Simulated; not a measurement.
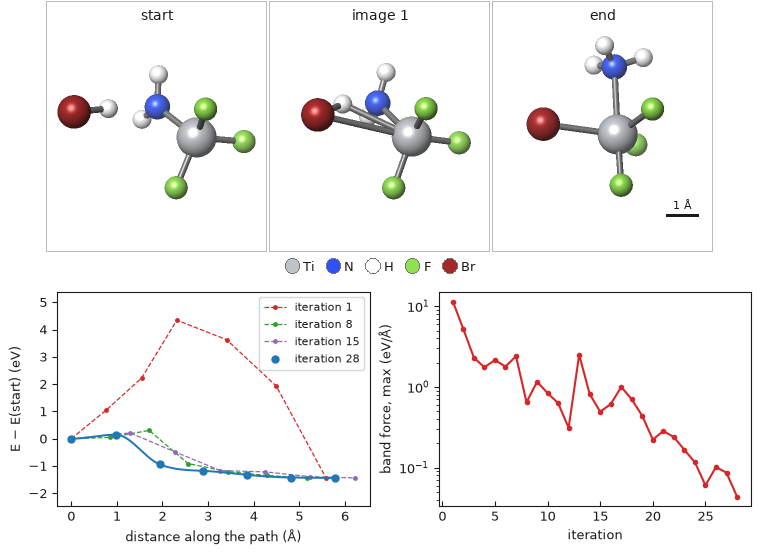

NEB run on TiNH3BrF3. Images are numbered from 0 (start) to 6 (end). The plot follows the band through its iterations. Style: ball-and-stick. Shown from a free direction.

The calculation used RKS B3LYP-D4/def2-SVP. Settings: 5 movable images; climbing image; force threshold 0.05 eV/Å; iteration limit 60; starting path through a guess of the saddle point.

**Judge this run.**

The result is final at these settings. The band converged in 28 iterations. The largest component of the band force went from 11 to 0.044 eV/Å. The climbing image converged on the top of the path. Its vibrational analysis gives one imaginary mode (477i cm⁻¹), as a transition state must have. The first iteration put the highest image at 4.34 eV. The highest point, image 1, lies 0.15 eV above the start and 1.58 eV above the end; the end is at −1.44 eV relative to the start.

Wall-clock times: B3LYP-D4/def2-SVP vibrational analysis, 44 s; B3LYP-D4/def2-SVP path search (9 atoms), 2.8 min. They ran on 4 threads of AMD EPYC 9R45 (Zen 5). The times give a sense of scale, and aren't a controlled comparison. The hosts were shared, and the program was a development build.
